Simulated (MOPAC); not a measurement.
Irc calculation, with input and output: CH$_{5}$FOSSi

- system: CH$_{5}$FOSSi
- method: PM6-D3, closed shell, dispersion D3 (MOPAC 23.2.5)

The geometry was optimised with PM6-D3.

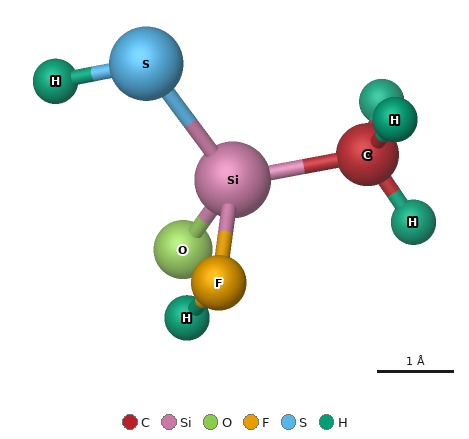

The input geometry (ball-and-stick view, seen on its broad side).

### Input file (job.mop)
```
pm6-d3 irc=1* singlet x-priority=0.2 cycles=60 threads=1 aux(precision=6)
irc of CH5FOSSi

C     -1.493044 +1    -0.021735 +1     0.199466 +1
Si     0.288872 +1     0.018092 +1    -0.166344 +1
O      1.271873 +1    -0.680260 +1     0.760874 +1
F      0.591105 +1    -1.350294 +1    -1.301402 +1
S      0.949546 +1     1.708877 +1    -1.158835 +1
H     -2.082222 +1     0.295638 +1    -0.680282 +1
H     -1.705148 +1     0.680338 +1     1.030206 +1
H     -1.859030 +1    -1.010194 +1     0.522112 +1
H      1.232423 +1    -1.657243 +1    -0.443222 +1
H      2.246312 +1     1.769381 +1    -0.763519 +1
```

Run on 1 thread of Arm Neoverse N1, 54 GiB of memory available, shared host.

Launch command:
```bash
mopac job.mop
```

### What the program printed
```
MOPAC v23.2.5
PM6-D3 CALCULATION RESULTS

 *  PM6-D3     - CORRECT DISPERSION USING D3 METHOD
 *  SINGLET    - SPIN STATE DEFINED AS A SINGLET
 *  IRC=N      - INTRINSIC REACTION COORDINATE  1 DEFINED
 *  THREADS=1  - MULTI-THREADING NOT USED
 *  CYCLES=    - DO A MAXIMUM OF 60 STEPS
 *  AUX        - OUTPUT AUXILIARY INFORMATION
 *  X-PRIOR    - GEOMETRY CHANGES TAKE PRIORITY IN DRC
pm6-d3 irc=1* singlet x-priority=0.2 cycles=60 threads=1 aux(precision=6)
 irc of CH5FOSSi

   ATOM   CHEMICAL          X               Y               Z
  NUMBER   SYMBOL      (ANGSTROMS)     (ANGSTROMS)     (ANGSTROMS)

     1       C         -1.49304400  *  -0.02173500  *   0.19946600  *
     2      Si          0.28887200  *   0.01809200  *  -0.16634400  *
     3       O          1.27187300  *  -0.68026000  *   0.76087400  *
     4       F          0.59110500  *  -1.35029400  *  -1.30140200  *
     5       S          0.94954600  *   1.70887700  *  -1.15883500  *
     6       H         -2.08222200  *   0.29563800  *  -0.68028200  *
     7       H         -1.70514800  *   0.68033800  *   1.03020600  *
     8       H         -1.85903000  *  -1.01019400  *   0.52211200  *
     9       H          1.23242300  *  -1.65724300  *  -0.44322200  *
    10       H          2.24631200  *   1.76938100  *  -0.76351900  *

          CARTESIAN COORDINATES

    NO.       ATOM           X           Y           Z

     1         C         -1.4930     -0.0217      0.1995
     2        Si          0.2889      0.0181     -0.1663
     3         O          1.2719     -0.6803      0.7609
     4         F          0.5911     -1.3503     -1.3014
     5         S          0.9495      1.7089     -1.1588
     6         H         -2.0822      0.2956     -0.6803
     7         H         -1.7051      0.6803      1.0302
     8         H         -1.8590     -1.0102      0.5221
     9         H          1.2324     -1.6572     -0.4432
    10         H          2.2463      1.7694     -0.7635

           Empirical Formula: C H5 O Si F S  =    10 atoms

      MOLECULAR POINT GROUP   :   C1

 SINGLET STATE CALCULATION

      RHF CALCULATION, NO. OF DOUBLY OCCUPIED LEVELS = 16

          HEAT OF FORMATION =    -147.994372 KCALS/MOLE
 DIPOLE           X         Y         Z       TOTAL
 POINT-CHG.    -0.123     0.047     1.044     1.052
 HYBRID        -0.580    -0.803     0.077     0.994
 SUM           -0.703    -0.756     1.120     1.524

          GRADIENT NORM =   0.08853

          MOLECULAR WEIGHT =  112.19

          ESTIMATED TIME TO COMPLETE CALCULATION =        0.94 SECONDS

    FOR POINT-GROUP C1   THERE ARE   1 UNIQUE SYMMETRY FUNCTIONS.

 STEP:   1 TIME =     0.01 SECS, INTEGRAL =      0.01 TIME LEFT: 172799.98
 STEP:   2 TIME =     0.02 SECS, INTEGRAL =      0.02 TIME LEFT: 172799.96
 STEP:   3 TIME =     0.01 SECS, INTEGRAL =      0.03 TIME LEFT: 172799.95
 STEP:   4 TIME =     0.01 SECS, INTEGRAL =      0.04 TIME LEFT: 172799.95
 STEP:   5 TIME =     0.02 SECS, INTEGRAL =      0.05 TIME LEFT: 172799.93
 STEP:   6 TIME =     0.02 SECS, INTEGRAL =      0.07 TIME LEFT: 172799.91
 STEP:   7 TIME =     0.02 SECS, INTEGRAL =      0.09 TIME LEFT: 172799.90
 STEP:   8 TIME =     0.01 SECS, INTEGRAL =      0.09 TIME LEFT: 172799.89
 STEP:   9 TIME =     0.01 SECS, INTEGRAL =      0.10 TIME LEFT: 172799.88
 STEP:  10 TIME =     0.02 SECS, INTEGRAL =      0.12 TIME LEFT: 172799.87
 STEP:  11 TIME =     0.01 SECS, INTEGRAL =      0.12 TIME LEFT: 172799.86
 STEP:  12 TIME =     0.01 SECS, INTEGRAL =      0.13 TIME LEFT: 172799.85
 STEP:  13 TIME =     0.01 SECS, INTEGRAL =      0.14 TIME LEFT: 172799.84
 STEP:  14 TIME =     0.02 SECS, INTEGRAL =      0.16 TIME LEFT: 172799.83
 STEP:  15 TIME =     0.01 SECS, INTEGRAL =      0.16 TIME LEFT: 172799.82
 STEP:  16 TIME =     0.01 SECS, INTEGRAL =      0.17 TIME LEFT: 172799.81
 STEP:  17 TIME =     0.02 SECS, INTEGRAL =      0.19 TIME LEFT: 172799.80
 STEP:  18 TIME =     0.01 SECS, INTEGRAL =      0.20 TIME LEFT: 172799.79
 STEP:  19 TIME =     0.01 SECS, INTEGRAL =      0.20 TIME LEFT: 172799.78
 STEP:  20 TIME =     0.01 SECS, INTEGRAL =      0.21 TIME LEFT: 172799.77
 STEP:  21 TIME =     0.01 SECS, INTEGRAL =      0.22 TIME LEFT: 172799.77
 STEP:  22 TIME =     0.02 SECS, INTEGRAL =      0.23 TIME LEFT: 172799.75
 STEP:  23 TIME =     0.01 SECS, INTEGRAL =      0.24 TIME LEFT: 172799.74
 STEP:  24 TIME =     0.01 SECS, INTEGRAL =      0.25 TIME LEFT: 172799.73
 STEP:  25 TIME =     0.01 SECS, INTEGRAL =      0.26 TIME LEFT: 172799.73
 STEP:  26 TIME =     0.02 SECS, INTEGRAL =      0.27 TIME LEFT: 172799.71
 STEP:  27 TIME =     0.01 SECS, INTEGRAL =      0.28 TIME LEFT: 172799.70
 STEP:  28 TIME =     0.02 SECS, INTEGRAL =      0.30 TIME LEFT: 172799.69
 STEP:  29 TIME =     0.01 SECS, INTEGRAL =      0.30 TIME LEFT: 172799.68
 STEP:  30 TIME =     0.01 SECS, INTEGRAL =      0.31 TIME LEFT: 172799.67
           INITIAL VELOCITY IN DRC (Angstroms/Femtosecond)
         0.00476        -0.00162         0.01137
         0.01367         0.04543        -0.04063
        -0.04461        -0.05215        -0.04782
         0.01326        -0.00785         0.05270
        -0.00029         0.00212         0.00423
         0.00346        -0.00067        -0.00532
         0.02623         0.00162         0.00054
        -0.01012         0.00350        -0.00827
         0.00729        -0.33342         0.64421
         0.00276        -0.00919        -0.00344

 GEOMETRY PRIORITY, STEP = 0.2000 ANGSTROMS

     POINT   POTENTIAL  +  ENERGY LOST   =   TOTAL      ERROR    REF%   MOVEMENT
       1    -147.99439      0.00000       -147.99439   0.00000     1   %  0.0000
      70    -148.50159      0.48804       -148.01355  -0.00808     2   %  0.2003
      89    -149.16743      1.15770       -148.00973  -0.00426     3   %  0.3984
     120    -149.59047      1.58800       -148.00247   0.00300     4   %  0.5896
     185    -149.84685      1.87721       -147.96964   0.03583     5   %  0.7647
     291    -149.97364      2.12410       -147.84954   0.15593     6   %  0.9115
     523    -150.03947      2.56220       -147.47727   0.52820     7   %  1.0643

 IRC CALCULATION COMPLETE
           INITIAL VELOCITY IN DRC (Angstroms/Femtosecond)
        -0.00476         0.00162        -0.01137
        -0.01367        -0.04543         0.04063
         0.04461         0.05215         0.04782
        -0.01326         0.00785        -0.05270
         0.00029        -0.00212        -0.00423
        -0.00346         0.00067         0.00532
        -0.02623        -0.00162        -0.00054
         0.01012        -0.00350         0.00827
        -0.00729         0.33342        -0.64421
        -0.00276         0.00919         0.00344

 GEOMETRY PRIORITY, STEP = 0.2000 ANGSTROMS

     POINT   POTENTIAL  +  ENERGY LOST   =   TOTAL      ERROR    REF%   MOVEMENT
       1    -147.99437      0.00000       -147.99437   0.00000     1   %  0.0000
      82    -149.45240      1.43329       -148.01912  -0.01498     2   %  0.2000
     185    -155.12588      7.08583       -148.04005  -0.03591     3   %  0.3978
     251    -163.48807     15.43535       -148.05273  -0.04859     4   %  0.5914
     281    -172.22086     24.17402       -148.04684  -0.04270     5   %  0.7877
     327    -179.81454     31.77697       -148.03757  -0.03344     6   %  0.9807
     380    -186.08576     38.05872       -148.02703  -0.02290     7   %  1.1739
     434    -191.11632     43.10006       -148.01626  -0.01212     8   %  1.3670
     484    -195.04203     47.03550       -148.00653  -0.00239     9   %  1.5549
     522    -198.03681     50.03785       -147.99897   0.00517    10   %  1.7257
     551    -200.36644     52.37299       -147.99345   0.01068    11   %  1.8741
     573    -202.27146     54.28242       -147.98904   0.01510    12   %  2.0142
     595    -203.86697     55.88214       -147.98484   0.01930    13   %  2.1521
     617    -205.19199     57.21162       -147.98037   0.02377    14   %  2.2892
     641    -206.26247     58.28690       -147.97557   0.02856    15   %  2.4312
     667    -207.10737     59.13677       -147.97060   0.03353    16   %  2.5820
     692    -207.77125     59.80554       -147.96570   0.03843    17   %  2.7434
     716    -208.28160     60.32061       -147.96100   0.04314    18   %  2.9136
     739    -208.63610     60.67948       -147.95662   0.04752    19   %  3.0886
     764    -208.84207     60.89112       -147.95096   0.05318    20   %  3.2648
     820    -208.94055     61.05168       -147.88886   0.11527    21   %  3.4392
     918    -208.99342     61.29167       -147.70175   0.30239    22   %  3.6001
    1098    -209.03261     61.62931       -147.40330   0.60084    23   %  3.7571

 IRC CALCULATION COMPLETE

 *                    *
 * JOB ENDED NORMALLY *
 *                    *

 TOTAL JOB TIME:            10.45 SECONDS

 == MOPAC DONE ==
```

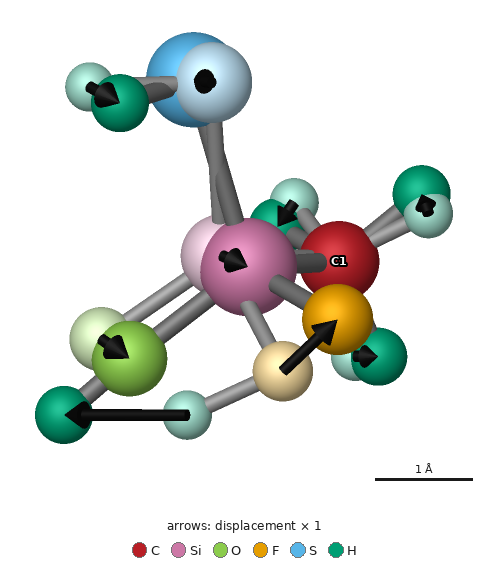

Start (faint) and end (solid) with the displacements as black arrows, at true length (ball-and-stick view, seen at a tilt). The two geometries are laid on each other by the best rigid fit. The largest move after the best rigid fit is that of H9, 1.50 Å. By element the largest moves are H 1.50 Å, F 0.80 Å, O 0.41 Å, Si 0.36 Å, S 0.33 Å, C 0.06 Å. Among the contacts that change: F4–H9 1.114 → 3.225 Å, O3–H9 1.551 → 0.895 Å, Si2–F4 1.803 → 1.571 Å, Si2–O3 1.521 → 1.551 Å. New bonds form: O3–H9 (1.55 → 0.89 Å). Among the angles that change: O3–Si2–F4 85.8° → 105.9°, O3–Si2–S5 117.5° → 111.2°, C1–Si2–O3 120.0° → 114.0°. (Atoms are counted from 1 in the order of the input.)

### Key numbers

- outcome: converged
- heat of formation: −147.99 kcal/mol
- basis functions: 35
- wall time: 11 s
- peak memory: 0.075 GiB

### Notes

MOPAC's energies along a path are heats of formation.
